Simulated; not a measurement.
```yaml
atoms:
  - { symbol: F, position_ang: [0.6774, 1.3279, -2.3218] }
  - { symbol: Ge, position_ang: [1.2663, 1.8897, 0.8300] }
  - { symbol: Si, position_ang: [0.3577, 2.5644, -1.3689] }
  - { symbol: H, position_ang: [1.1332, 3.7751, -1.7000] }
  - { symbol: H, position_ang: [-1.0824, 2.7413, -1.1018] }
  - { symbol: H, position_ang: [1.1948, 2.7759, 2.0978] }
  - { symbol: H, position_ang: [1.9743, 0.5476, 1.1310] }
```

Geometry: B3LYP/6-31G*.

These are results of isolated molecule in a Gaussian basis; Kohn-Sham density functional theory, functional PBE0, not measurements.

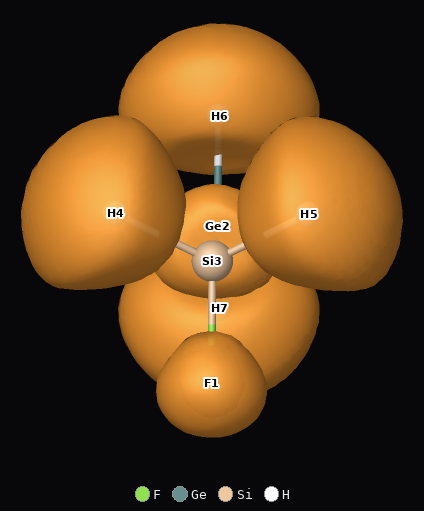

FGeH4Si (SMILES F[SiH2][GeH2+]) (charge +1). Isosurface of the electron localisation function at 0.8 (orange), seen at an oblique angle. Only the valence region is drawn (cores and ρ < 0.01 e/Å³ removed).

Question: Describe the localisation domains.

Answer: At this value the surface marks out one region between bonded Ge–Si atoms (shared pairs), four regions around hydrogen nuclei and one region wrapped around F (its valence shell).

Values along some short contacts:
Si–F (1.59 Å): the ELF peaks at about 0.85 in the valence shell of F, 0.6 Å from its nucleus, and is about 0.55 at the midpoint. Si–Ge (2.47 Å): the ELF peaks at about 0.95 between the atoms: a covalent bond.

Time and hardware: the run behind this (7 atoms in its input) took 4.2 s of wall time on one thread of Intel Xeon 6975P-C (Granite Rapids). The command was `dft run input.yaml --threads 1 --pin off --max-ram 2610MiB --events-out events.jsonl --progress --plain --runs-dir runs`. The host was shared, and the program was a development build.
